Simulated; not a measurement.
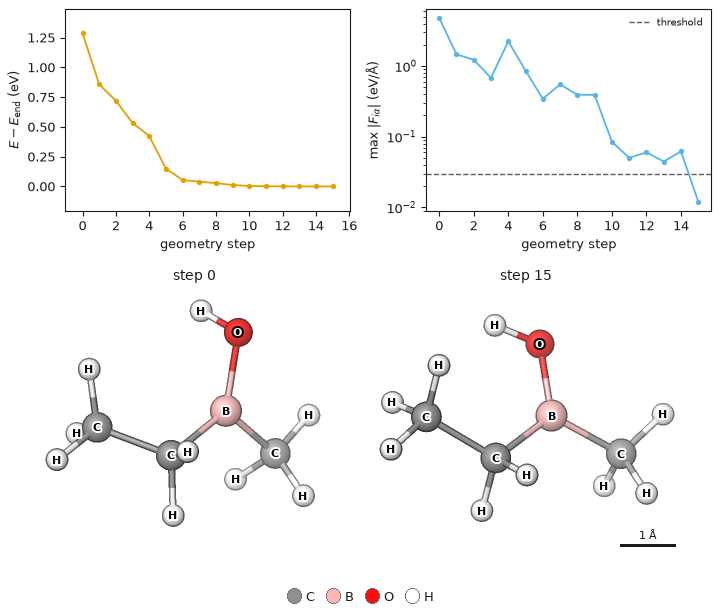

First and last geometry of a relaxation of C3H9BO (coarse preliminary run), with the history of the run. Style: ball-and-stick. Shown at a tilt.

The start comes from a force field.

Method: RKS PBE-D4/def2-SVP.

Input file:
```yaml
crystal:
  periodic: [false, false, false]
  atoms:
    - {symbol: C, position_ang: [-0.711900, 1.592600, -0.448600]}
    - {symbol: C, position_ang: [0.414100, 0.911900, 0.182700]}
    - {symbol: B, position_ang: [0.383300, -0.637500, -0.198800]}
    - {symbol: C, position_ang: [0.360600, -1.722400, 0.957000]}
    - {symbol: O, position_ang: [0.564400, -1.065900, -1.595100]}
    - {symbol: H, position_ang: [-0.702900, 1.584900, -1.569400]}
    - {symbol: H, position_ang: [-0.709900, 2.712200, -0.169800]}
    - {symbol: H, position_ang: [-1.683100, 1.218100, -0.119600]}
    - {symbol: H, position_ang: [1.372500, 1.383300, -0.128300]}
    - {symbol: H, position_ang: [0.362900, 1.035800, 1.310000]}
    - {symbol: H, position_ang: [0.303700, -2.749200, 0.537500]}
    - {symbol: H, position_ang: [-0.655200, -1.586100, 1.514400]}
    - {symbol: H, position_ang: [1.079000, -1.596600, 1.659700]}
    - {symbol: H, position_ang: [-0.390500, -1.110400, -1.902900]}
basis:
  gaussian: {orbitals: def2-SVP}
hamiltonian: {xc: pbe, dispersion: d4}
relax: {f_tol: 0.03, max_steps: 200}
```

> Read the history and describe the run.

It converged. Over 15 geometry steps the energy falls by 1.287 eV. Largest force component: 4.8 eV/Å at the start, 0.012 eV/Å at the end. O5 moves most after the best rigid fit: 1.05 Å. By element the largest moves are O 1.05 Å, H 0.76 Å, B 0.34 Å, C 0.34 Å. Among the contacts that change: B3–O5 1.472 → 1.371 Å, C4–H13 1.013 → 1.110 Å, C1–C2 1.459 → 1.533 Å, C4–H12 1.167 → 1.114 Å. Among the angles between lasting bonds that change: B3–O5–H14 100.8° → 111.5°, C1–C2–B3 109.5° → 116.8°, H11–C4–H13 114.4° → 109.3°. Among other motions, groups turn about B3–O5 by about 85°, C2–B3 by about 55°, B3–C4 by about 20°.

Cost: a run of the calculation behind this (14 atoms in its input) took 20 s (wall time) on 4 threads of Arm Neoverse V2. The command was `dft run in.yaml --threads 4 --pin off --events-out ev --progress --plain --max-ram 10444MiB`. The host was shared, so the time is rough. The program was a development build.
